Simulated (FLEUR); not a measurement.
**1 ML Ni on Cu(001), 4 substrate layers: moments or none**

Wanted: the moments of 1 ML Ni on Cu(001), 4 substrate layers and the energy gained by spin polarisation.

Method: PBE; all-electron FLAPW film, Dirac cores, scalar-relativistic bands, in FLEUR MaX-R8.1.

## (1) Set-up

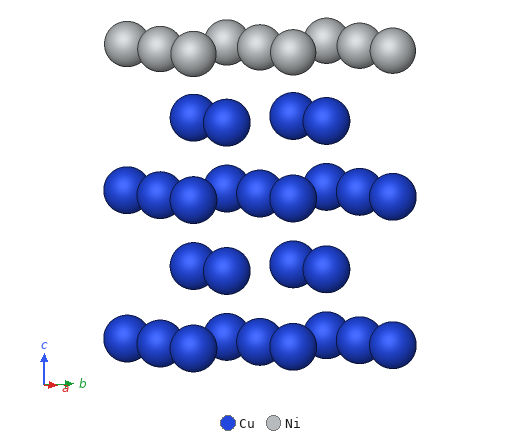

Start, viewed from the side, with the c axis up; copper blue, nickel light grey. 2×2×1 cells are drawn. Some periodic images of atoms are drawn too.

The cell holds 5 atoms: 4 Cu and 1 Ni. Its edges and angles: a = 2.556 Å, b = 2.556 Å, c = 21.176 Å, α = 90.0°, β = 90.0°, γ = 90.0°. Pseudomorphic film on a typed substrate lattice, hard-sphere layer spacings, unrelaxed. Vacuum lies along c.

As a file:

```
Cu Ni
1.0
     2.55619    0.00000    0.00000
     0.00000    2.55619    0.00000
     0.00000    0.00000   21.17571
Cu Ni
4 1
Direct
  0.00000 0.00000 0.33057
  0.50000 0.50000 0.41592
  0.00000 0.00000 0.50128
  0.50000 0.50000 0.58664
  0.00000 0.00000 0.66943
```

## (2) Start 1: ferro +

The parallel start is the test of whether parallel moments hold.

inpgen writes inp.xml from crystal.txt; cutoffs, mixing, functional, smearing and local orbitals are then set in the file. The k list default-1 (kpts.xml, not shown) is a Γ-centred 10×10×1 mesh; where the ranks do not divide the number of points, some are split in two of half the weight.

inp.xml

```
<?xml version="1.0" encoding="UTF-8" standalone="no"?>
<fleurInput fleurInputVersion="0.39">
   <comment>
      Cu4Ni
   </comment>
   <calculationSetup>
      <cutoffs Kmax="3.63" Gmax="10.9" GmaxXC="10.9" numbands="0"/>
      <scfLoop itmax="120" minDistance="0.00002" maxIterBroyd="15" imix="Anderson" alpha="0.03" precondParam="0.0" spinf="2.0" sdNocoIR="T"/>
      <coreElectrons ctail="T" frcor="F" kcrel="0" coretail_lmax="0"/>
      <xcFunctional name="pbe" relativisticCorrections="F"/>
      <magnetism jspins="2"/>
      <soc l_soc="F" theta="0.0" phi="0.0" spav="F"/>
      <expertModes spex="0" secvar="F"/>
      <geometryOptimization l_f="F" forcealpha="1.0" forcemix="BFGS" epsdisp="0.00001" epsforce="0.00001"/>
      <ldaU l_linMix="F" mixParam="0.05" spinf="1.0"/>
   </calculationSetup>
   <cell>
      <bzIntegration valenceElectrons="62.0" mode="hist" fermiSmearingEnergy="0.00110248">
         <kPointListSelection listName="default-1"/>
         <xi:include xmlns:xi="http://www.w3.org/2001/XInclude" href="kpts.xml"> </xi:include>
      </bzIntegration>
      <xi:include xmlns:xi="http://www.w3.org/2001/XInclude" href="sym.xml"> </xi:include>
      <filmLattice scale="1.0" dVac="18.88" dTilda="21.38">
         <bravaisMatrixFilm>
            <row-1>    4.8305009121673983     0.0000000000000000</row-1>
            <row-2>    0.0000000000000000     4.8305009121673983</row-2>
         </bravaisMatrixFilm>
         <vacuumEnergyParameters vacuum="1" spinUp="-.25" spinDown="-.25"/>
         <vacuumEnergyParameters vacuum="2" spinUp="-.25" spinDown="-.25"/>
      </filmLattice>
   </cell>
   <atomSpecies>
      <species name="Copper (Cu)" element="Cu" atomicNumber="29">
         <mtSphere radius="2.26" gridPoints="747" logIncrement="0.016"/>
         <atomicCutoffs lmax="8" lnonsphr="6"/>
         <electronConfig flipSpins="F">
            <coreConfig>(1s1/2) (2s1/2) (2p1/2) (2p3/2) (3s1/2) (3p1/2) (3p3/2)</coreConfig>
            <valenceConfig>(4s1/2) (3d3/2) (3d5/2)</valenceConfig>
            <stateOccupation state="(4s1/2)" spinUp="0.500000" spinDown="0.500000"/>
         </electronConfig>
         <energyParameters s="4" p="4" d="3" f="4"/>
      </species>
      <species name="Nickel (Ni1.001" element="Ni" atomicNumber="28">
         <mtSphere radius="2.26" gridPoints="747" logIncrement="0.016"/>
         <atomicCutoffs lmax="8" lnonsphr="6"/>
         <electronConfig flipSpins="F">
            <coreConfig>(1s1/2) (2s1/2) (2p1/2) (2p3/2)</coreConfig>
            <valenceConfig>(3s1/2) (3p1/2) (3p3/2) (4s1/2) (3d3/2) (3d5/2)</valenceConfig>
            <stateOccupation state="(3d3/2)" spinUp="1.6" spinDown="1.6"/>
            <stateOccupation state="(3d5/2)" spinUp="2.9005" spinDown="1.8995"/>
         </electronConfig>
         <energyParameters s="4" p="4" d="3" f="4"/>
         <lo type="SCLO" l="0" n="3" eDeriv="0"/>
         <lo type="SCLO" l="1" n="3" eDeriv="0"/>
      </species>
   </atomSpecies>
   <atomGroups>
      <atomGroup species="Copper (Cu)">
         <filmPos label="                   1">.0000000000 .0000000000 -6.7800807895</filmPos>
         <force calculate="T" relaxXYZ="TTT"/>
      </atomGroup>
      <atomGroup species="Copper (Cu)">
         <filmPos label="                   2">1.000/2.000 1.000/2.000 -3.3643699420</filmPos>
         <force calculate="T" relaxXYZ="TTT"/>
      </atomGroup>
      <atomGroup species="Copper (Cu)">
         <filmPos label="                   3">.0000000000 .0000000000 .0513008893</filmPos>
         <force calculate="T" relaxXYZ="TTT"/>
      </atomGroup>
      <atomGroup species="Copper (Cu)">
         <filmPos label="                   4">1.000/2.000 1.000/2.000 3.4669717205</filmPos>
         <force calculate="T" relaxXYZ="TTT"/>
      </atomGroup>
      <atomGroup species="Nickel (Ni1.001">
         <filmPos label="                   5">.0000000000 .0000000000 6.7800807895</filmPos>
         <force calculate="T" relaxXYZ="TTT"/>
      </atomGroup>
   </atomGroups>
   <output dos="F" band="F" slice="F">
      <bandDOS minEnergy="-.5*Htr" maxEnergy="0.5*Htr" sigma="0.015" storeEVData="T"/>
      <plotting iplot="0" polar="F">
         <plot TwoD="T" vec1="  1.0  0.0  0.0" vec2="  0.0  1.0  0.0" vec3="  0.0  0.0  1.0" zero="  0.0  0.0 -0.5" file="plot"/>
      </plotting>
      <moessbauerParams electricFieldGradient="F" isomerShift="F" coreHyperfine="F" valenceHyperfine="F"/>
   </output>
</fleurInput>
```

crystal.txt

```
Cu4Ni
&input film=T cartesian=F /
2.55619100000  0.00000000000  0.00000000000
0.00000000000  2.55619100000  0.00000000000
0.00000000000  0.00000000000  1.00000000000
1.8897261246
1.0 1.0 1.0

5
29 0.00000000000  0.00000000000  -6.78008078946
29 0.50000000000  0.50000000000  -3.36436994195
29 0.00000000000  0.00000000000  0.05130088927
29 0.50000000000  0.50000000000  3.46697172049
28 0.00000000000  0.00000000000  6.78008078946 : 1.001

&kpt div1=10 div2=10 div3=1 gamma=T /
```

On the command line:

```sh
OMP_NUM_THREADS=1 inpgen -f crystal.txt > inpgen.log  # inp.xml is then edited as shown
OMP_NUM_THREADS=1 mpirun -n 2 fleur_MPI > fleur.log
```

The program printed:

```text
Welcome to FLEUR        (www.flapw.de)
      MaX-Release 8.1          (www.max-centre.eu)

 ========== k-point set info ==========
 Selected k-point list: default-1
 k-point list type: mesh
 0 x 0 x 0
 Number of k points: 22

 ------------Calculation Setup---------------------------
 Number of MPI-tasks      :            2
 Number of PE/node        :            2
 Number of OMP-threads    :            1
 k-points in parallel     :            2
 pe's per k-point         :            1
 No of k-point loops      :           11
 Eigenvalue solver        :       lapack
 Number of basis functions:          452
 Approximate size of matrices (H+S) per k-point:         0.006 GB
 --------------------------------------------------------
 Iteration:     1   Distance:      62.85026733 me/bohr^3
 Iteration:     2   Distance:      62.93173110 me/bohr^3
 Iteration:     3   Distance:      38.36614165 me/bohr^3
 Iteration:     4   Distance:      29.99571973 me/bohr^3
 Iteration:     5   Distance:      12.44317622 me/bohr^3
 Iteration:     6   Distance:      11.03474978 me/bohr^3
 Iteration:     7   Distance:       9.14662561 me/bohr^3
 Iteration:     8   Distance:       7.15021369 me/bohr^3
 Iteration:     9   Distance:       5.96895611 me/bohr^3
 Iteration:    10   Distance:       6.50152899 me/bohr^3
[... 36 iterations left out ...]
 Iteration:    47   Distance:       0.00072342 me/bohr^3
 Iteration:    48   Distance:       0.00114830 me/bohr^3
 Iteration:    49   Distance:       0.00042779 me/bohr^3
 Iteration:    50   Distance:       0.00097556 me/bohr^3
 Iteration:    51   Distance:       0.00014135 me/bohr^3
 Iteration:    52   Distance:       0.00013020 me/bohr^3
 Iteration:    53   Distance:       0.00009793 me/bohr^3
 Iteration:    54   Distance:       0.00008172 me/bohr^3
 Iteration:    55   Distance:       0.00006779 me/bohr^3
 Iteration:    56   Distance:       0.00001761 me/bohr^3

 ********************************************************************
 Run finished successfully
 Stop message:
   all done
 ********************************************************************

--- out.xml (last complete iteration) ---
<iteration numberForCurrentRun="   56" overallNumber="   56">
         [... left out ...]
         <bandgap value="0.0041972615" units="eV"/>
         <sumValenceSingleParticleEnergies value="-37.7857221906" units="Htr"/>
         <FermiEnergy value="-0.1809775246" units="Htr"/>
         <valenceDensity>
            <mtCharges spin="1">
               <mtCharge atomType="1" total="4.9472717" s="0.2160783" p="0.1222618" d="4.6019245" f="0.0053550"/>
               <mtCharge atomType="2" total="4.9959498" s="0.2161195" p="0.1782780" d="4.5906802" f="0.0084237"/>
               <mtCharge atomType="3" total="4.9957473" s="0.2157249" p="0.1834180" d="4.5858008" f="0.0083668"/>
               <mtCharge atomType="4" total="5.0094909" s="0.2181761" p="0.1831768" d="4.5959700" f="0.0093974"/>
               <mtCharge atomType="5" total="8.7490793" s="1.1938233" p="3.1092818" d="4.4378368" f="0.0061974"/>
            </mtCharges>
            <mtCharges spin="2">
               <mtCharge atomType="1" total="4.9377693" s="0.2130275" p="0.1194725" d="4.5982749" f="0.0053465"/>
               <mtCharge atomType="2" total="4.9859923" s="0.2155641" p="0.1774111" d="4.5821523" f="0.0084176"/>
               <mtCharge atomType="3" total="4.9910796" s="0.2151190" p="0.1817028" d="4.5834304" f="0.0083957"/>
               <mtCharge atomType="4" total="4.9894386" s="0.2196834" p="0.1906233" d="4.5669324" f="0.0094884"/>
               <mtCharge atomType="5" total="8.1049286" s="1.1867497" p="3.1091159" d="3.8008502" f="0.0063129"/>
            </mtCharges>
            <spinDependentCharge spin="1" total="31.3401283" interstitial="2.5515236" mtSpheres="28.6975389" vacuum1="0.0453704" vacuum2="0.0456954"/>
            <spinDependentCharge spin="2" total="30.6598719" interstitial="2.5589801" mtSpheres="28.0092084" vacuum1="0.0477800" vacuum2="0.0439034"/>
            <totalCharge value="62.0000002342"/>
         </valenceDensity>
         [... left out ...]
         <allElectronCharges>
            <spinDependentCharge spin="1" total="72.3401283" interstitial="2.5620001" mtSpheres="69.6870467" vacuum1="0.0453704" vacuum2="0.0457111"/>
            <spinDependentCharge spin="2" total="71.6598718" interstitial="2.5694648" mtSpheres="68.9987079" vacuum1="0.0477800" vacuum2="0.0439191"/>
            <totalCharge value="144.0000001214"/>
         </allElectronCharges>
         <magneticMomentsInMTSpheres units="muBohr">
            <globalMagMoment atomType="1" vec="0.00000   0.00000   0.00950"/>
            <localMagMoment atomType="1" vec="0.00000   0.00000   0.00950"/>
            <globalMagMoment atomType="2" vec="0.00000   0.00000   0.00996"/>
            <localMagMoment atomType="2" vec="0.00000   0.00000   0.00996"/>
            <globalMagMoment atomType="3" vec="0.00000   0.00000   0.00467"/>
            <localMagMoment atomType="3" vec="0.00000   0.00000   0.00467"/>
            <globalMagMoment atomType="4" vec="0.00000   0.00000   0.02006"/>
            <localMagMoment atomType="4" vec="0.00000   0.00000   0.02006"/>
            <globalMagMoment atomType="5" vec="0.00000   0.00000   0.64415"/>
            <localMagMoment atomType="5" vec="0.00000   0.00000   0.64415"/>
         </magneticMomentsInMTSpheres>
         <moessbauerParams unitsHFF="kG" unitsIS="e/bohr^3" unitsEFG="Htr/bohr^2">
         </moessbauerParams>
         <totalEnergy value="    -8140.9151026232" units="Htr">
            <sumOfEigenvalues value="    -4725.4321415807">
               <coreElectrons value="-4687.6464193901"/>
               <valenceElectrons value="-37.7857221906"/>
            </sumOfEigenvalues>
            <densityCoulombPotentialIntegral value="-12570.7134170764"/>
            <densityEffectivePotentialIntegral value="-13004.8167388856"/>
            <chargeDenXCDenIntegral value="-334.0690808800"/>
            <FockExchangeEnergyValence value="0.0000000000"/>
            <FockExchangeEnergyCore value="0.0000000000"/>
            <atomTypeDependentContributions atomType="1">
               <electronNucleiInteractionDifferentMTs value="1988.7383746139"/>
               <MadelungTerm value="-4.5789703084"/>
            </atomTypeDependentContributions>
            <atomTypeDependentContributions atomType="2">
               <electronNucleiInteractionDifferentMTs value="1989.3033624869"/>
               <MadelungTerm value="-3.8115683735"/>
            </atomTypeDependentContributions>
            <atomTypeDependentContributions atomType="3">
               <electronNucleiInteractionDifferentMTs value="1989.3255359553"/>
               <MadelungTerm value="-3.8164051616"/>
            </atomTypeDependentContributions>
            <atomTypeDependentContributions atomType="4">
               <electronNucleiInteractionDifferentMTs value="1989.3965447331"/>
               <MadelungTerm value="-3.7849368948"/>
            </atomTypeDependentContributions>
            <atomTypeDependentContributions atomType="5">
               <electronNucleiInteractionDifferentMTs value="1823.4436820034"/>
               <MadelungTerm value="-4.6745299791"/>
            </atomTypeDependentContributions>
            <tkbTimesEntropy value="0.0004667792"/>
            <freeEnergy value="-8140.9155694025"/>
            <extrapolationTo0K value="-8140.9153360129"/>
         </totalEnergy>
         <densityConvergence units="me/bohr^3">
            <chargeDensity spin="1" distance="0.0000095437"/>
            <chargeDensity spin="2" distance="0.0000131987"/>
            <overallChargeDensity distance="0.0000176102"/>
            <spinDensity distance="0.0000148478"/>
         </densityConvergence>
      </iteration>
```

Elapsed: 4.1 min, on 2 MPI ranks of Arm Neoverse V1, shared host; peak memory 0.22 GiB; 8.2 min of CPU time.

Spin moment in the muffin-tin sphere by atom:

| atom | spin moment in the muffin-tin sphere (μB) |
| --- | --- |
| Cu1 | 0.009 |
| Cu2 | 0.010 |
| Cu3 | 0.005 |
| Cu4 | 0.020 |
| Ni5 | 0.644 |

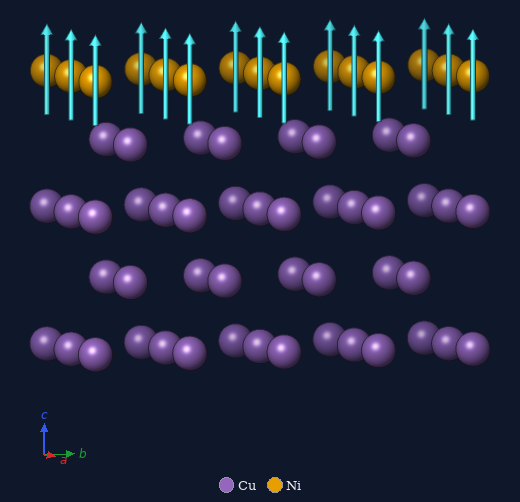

Spin moment in the muffin-tin sphere as arrows, the longest 0.644 μB. Up and down stand for the sign. Arrows give size and sign along the axis of quantisation, drawn up and down the page. 2×4×1 cells are drawn. Some periodic images of atoms are drawn too.

This step gave:

* free energy: -221525.5980 eV
* program's band gap on this mesh (in a metal only a level spacing): 0.004197 eV
* magnetization: 0.6803 μB
* final state: ferromagnetic

After 56 cycles the largest moment stands at 0.644 μB.

## (3) Start 2: no spin polarisation

Without spin polarisation no moment can form, so the difference from the other runs is what forming moments gains.

Changes to inp.xml since step 2:

```diff
@@ -10,3 +10,3 @@
       <xcFunctional name="pbe" relativisticCorrections="F"/>
-      <magnetism jspins="2"/>
+      <magnetism jspins="1"/>
       <soc l_soc="F" theta="0.0" phi="0.0" spav="F"/>
@@ -42,3 +42,3 @@
       </species>
-      <species name="Nickel (Ni1.001" element="Ni" atomicNumber="28">
+      <species name="Nickel (Ni)" element="Ni" atomicNumber="28">
          <mtSphere radius="2.26" gridPoints="747" logIncrement="0.016"/>
@@ -48,4 +48,4 @@
             <valenceConfig>(3s1/2) (3p1/2) (3p3/2) (4s1/2) (3d3/2) (3d5/2)</valenceConfig>
-            <stateOccupation state="(3d3/2)" spinUp="1.6" spinDown="1.6"/>
-            <stateOccupation state="(3d5/2)" spinUp="2.9005" spinDown="1.8995"/>
+            <stateOccupation state="(3d3/2)" spinUp="1.600000" spinDown="1.600000"/>
+            <stateOccupation state="(3d5/2)" spinUp="2.400000" spinDown="2.400000"/>
          </electronConfig>
@@ -73,3 +73,3 @@
       </atomGroup>
-      <atomGroup species="Nickel (Ni1.001">
+      <atomGroup species="Nickel (Ni)">
          <filmPos label="                   5">.0000000000 .0000000000 6.7800807895</filmPos>
```

Changes to crystal.txt since step 2:

```diff
@@ -13,3 +13,3 @@
 29 0.50000000000  0.50000000000  3.46697172049
-28 0.00000000000  0.00000000000  6.78008078946 : 1.001
+28 0.00000000000  0.00000000000  6.78008078946
```

The program printed:

```text
[banner, memory and clock lines left out]
Welcome to FLEUR        (www.flapw.de)
      MaX-Release 8.1          (www.max-centre.eu)

 ========== k-point set info ==========
 Selected k-point list: default-1
 k-point list type: mesh
 0 x 0 x 0
 Number of k points: 22

 ------------Calculation Setup---------------------------
 Number of PE/node        :            2
 Number of OMP-threads    :            1
 k-points in parallel     :            2
 pe's per k-point         :            1
 No of k-point loops      :           11
 Eigenvalue solver        :       lapack
 Number of basis functions:          452
 Approximate size of matrices (H+S) per k-point:         0.006 GB
 Iteration:     1   Distance:      63.43746867 me/bohr^3
 Iteration:     2   Distance:      66.74320245 me/bohr^3
 Iteration:     3   Distance:      37.33612140 me/bohr^3
 Iteration:     4   Distance:      25.75406536 me/bohr^3
 Iteration:     5   Distance:      15.48068150 me/bohr^3
 Iteration:     6   Distance:      12.41234861 me/bohr^3
 Iteration:     7   Distance:      11.64332580 me/bohr^3
 Iteration:     8   Distance:       7.99310233 me/bohr^3
 Iteration:     9   Distance:       7.15741578 me/bohr^3
 Iteration:    10   Distance:       8.79004070 me/bohr^3
[... 27 iterations left out ...]
 Iteration:    38   Distance:       0.00122426 me/bohr^3
 Iteration:    39   Distance:       0.00050604 me/bohr^3
 Iteration:    40   Distance:       0.00042222 me/bohr^3
 Iteration:    41   Distance:       0.00019669 me/bohr^3
 Iteration:    42   Distance:       0.00006526 me/bohr^3
 Iteration:    43   Distance:       0.00004002 me/bohr^3
 Iteration:    44   Distance:       0.00010731 me/bohr^3
 Iteration:    45   Distance:       0.00002912 me/bohr^3
 Iteration:    46   Distance:       0.00003083 me/bohr^3
 Iteration:    47   Distance:       0.00001501 me/bohr^3

 ********************************************************************
 Run finished successfully
 Stop message:
   all done
 ********************************************************************

--- out.xml (last complete iteration) ---
<iteration numberForCurrentRun="   47" overallNumber="   47">
         [... left out ...]
         <bandgap value="0.0096614570" units="eV"/>
         <sumValenceSingleParticleEnergies value="-37.7044190779" units="Htr"/>
         <FermiEnergy value="-0.1815926881" units="Htr"/>
         <valenceDensity>
            <mtCharges spin="1">
               <mtCharge atomType="1" total="9.8851276" s="0.4285238" p="0.2420555" d="9.2005400" f="0.0107094"/>
               <mtCharge atomType="2" total="9.9817906" s="0.4313857" p="0.3564867" d="9.1721946" f="0.0168300"/>
               <mtCharge atomType="3" total="9.9866378" s="0.4316987" p="0.3635727" d="9.1696958" f="0.0167973"/>
               <mtCharge atomType="4" total="9.9958733" s="0.4358093" p="0.3736602" d="9.1618200" f="0.0190519"/>
               <mtCharge atomType="5" total="16.8672711" s="2.3745435" p="6.2101144" d="8.2662963" f="0.0124855"/>
            </mtCharges>
            <spinDependentCharge spin="1" total="62.0000002" interstitial="5.1019875" mtSpheres="56.7167005" vacuum1="0.0920827" vacuum2="0.0892296"/>
            <totalCharge value="62.0000002343"/>
         </valenceDensity>
         [... left out ...]
         <totalEnergy value="    -8140.9140060075" units="Htr">
            <sumOfEigenvalues value="    -4725.3457731914">
               <coreElectrons value="-4687.6413541135"/>
               <valenceElectrons value="-37.7044190779"/>
            </sumOfEigenvalues>
            <densityCoulombPotentialIntegral value="-12570.6132872247"/>
            <densityEffectivePotentialIntegral value="-13004.7182389325"/>
            <chargeDenXCDenIntegral value="-334.0704309978"/>
            <FockExchangeEnergyValence value="0.0000000000"/>
            <FockExchangeEnergyCore value="0.0000000000"/>
         [... left out ...]
            <tkbTimesEntropy value="0.0005735440"/>
            <freeEnergy value="-8140.9145795515"/>
            <extrapolationTo0K value="-8140.9142927795"/>
         </totalEnergy>
         <densityConvergence units="me/bohr^3">
            <chargeDensity spin="1" distance="0.0000150135"/>
         </densityConvergence>
      </iteration>
```

Elapsed: 2 min, on 2 MPI ranks; peak memory 0.16 GiB.

Read from the output:

```
free energy                                                       : -221525.5710 eV
program's band gap on this mesh (in a metal only a level spacing) : 0.009661 eV
final state                                                       : non-magnetic (no spin polarisation)
```

It lies 26.9 meV a seeded atom over the first start.

[end of part 1 of 2]

[Logs and program files are shortened in this print: banners, set-up blocks, solver, clock and traceback lines can be left out without a mark of their own.]

[Logs are printed without paths, hosts, clocks, repeated set-up lines and the standing remarks that a program may print on its own settings, such as how far it seeks lower states.]

[Hosts, paths, dates, database ids (printed as entryN), source tags and the programs' standing remarks are cut or masked in the printed files.]

[Where a cell is said to come from a database of computed structures, the database is the Materials Project.]
